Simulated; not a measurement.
```xyz
15

Al   -0.1620   -0.0998    0.0889
H     1.7377    0.6646   -1.1415
C     0.9381   -1.5328    0.8519
C    -1.1103   -0.3930   -1.6025
H     1.5834    1.2752   -0.7293
C    -0.5427    1.5057    1.1521
H     1.4214   -2.1496    0.0883
H     0.3117   -2.2089    1.4467
H     1.7147   -1.1554    1.5237
H    -0.5627   -1.0459   -2.2888
H    -2.0738   -0.8812   -1.4115
H    -1.3325    0.5404   -2.1281
H    -0.7894    2.3766    0.5377
H    -1.4134    1.3222    1.7937
H     0.2798    1.7818    1.8186
```

The product side of a reaction path; geometry: PBE0-D4/def2-TZVP; a saddle point, not a minimum.

Method: RKS PBE0-D4/def2-TZVPP.

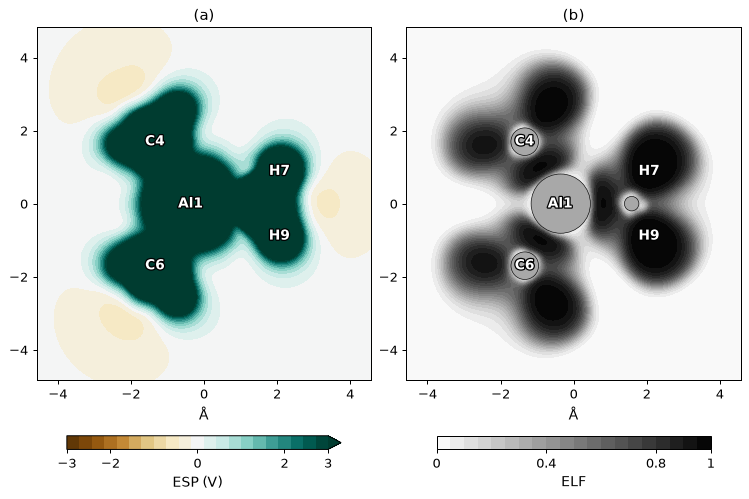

C₃H₉Al···H₂. (a) electrostatic potential; (b) electron localisation function on the plane of atoms C4, Al1 and C6. Grey discs cover the atomic cores in the ELF map.

Question: What do the fields say about this system?

Answer:
- The plane passes through Al, C and H nuclei.
- C–Al (1.96 Å): the ELF peaks at about 0.95 between the atoms (a shared but strongly polarised pair).
- Outside the dense part of the complex the potential is most negative (−0.7 V) near C4.

Timing: the PBE0-D4/def2-TZVPP run behind this (15 atoms in its input) needed 1.4 s (wall time) on 8 threads of Intel Xeon Platinum 8375C. Command: `dft run in.yaml --threads 8 --pin off --events-out ev --progress --plain --max-ram 19148MiB`. The host was shared with other jobs. The program was a development build.
